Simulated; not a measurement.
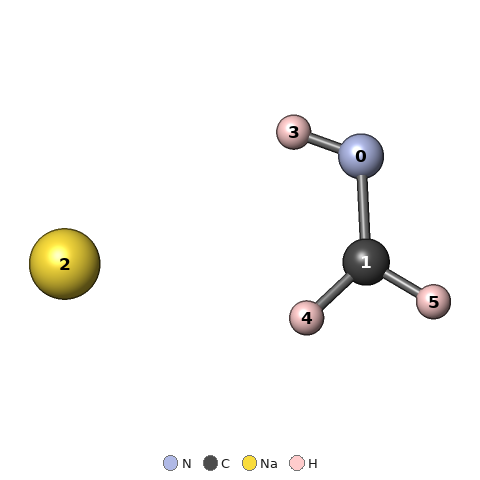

The picture shows the input geometry. Atoms are numbered from 0, in the order of the input.

Input file:

```yaml
crystal:
  periodic: [false, false, false]
  atoms:
    - {symbol: N, position_ang: [-0.248519, -1.115097, -0.532313]}
    - {symbol: C, position_ang: [0.424343, -0.478901, 0.464814]}
    - {symbol: Na, position_ang: [-0.943240, 2.597813, -0.747167]}
    - {symbol: H, position_ang: [-0.705107, -0.588626, -1.030668]}
    - {symbol: H, position_ang: [0.495716, 0.489543, 0.738271]}
    - {symbol: H, position_ang: [0.976807, -0.904731, 1.107064]}
basis:
  gaussian: {orbitals: def2-SVPD}
total_charge: -1
hamiltonian: {xc: pbe, dispersion: d4}
relax: {f_tol: 0.03, max_steps: 250}
```

Command:

```sh
dft run in.yaml --threads 2 --pin off --events-out ev --progress --plain --max-ram 4352MiB
```

What the program printed (its end):

```
mean field -6981.62442327 eV, -256.5699652403 hartree, gradient 2.5e-5 eV, S^2 0.000000; 2 other end points of the search recorded, 0 dependent functions left out
the calculation of the forces begins
reference -6981.62446210 eV, -256.5699666670 hartree; 14, 14 occupied and 68, 68 virtual orbitals, 731 factors
Total energy: -6981.76242175 eV, -256.5750365907 hartree
Atom 0 at    -0.181188    -1.143292    -0.443697 Å, force     0.005351     0.003936     0.008071 eV/Å
Atom 1 at     0.476205    -0.611811     0.511937 Å, force    -0.000389     0.005114     0.000221 eV/Å
Atom 2 at    -1.172114     2.927338    -1.003201 Å, force    -0.000200    -0.000200    -0.000256 eV/Å
Atom 3 at    -0.687112    -0.395133    -0.969494 Å, force    -0.002649    -0.002777    -0.004238 eV/Å
Atom 4 at     0.486033     0.485803     0.723555 Å, force     0.000085    -0.000138     0.000171 eV/Å
Atom 5 at     1.078176    -1.262904     1.180901 Å, force    -0.002199    -0.005934    -0.003968 eV/Å
Dipole moment:     0.766766    -1.666979     0.701062 e Å
```

The run behind this (6 atoms in its input) took 22 s of wall time on 2 threads of Arm Neoverse V2. The host was shared with other jobs. The program was a development build.
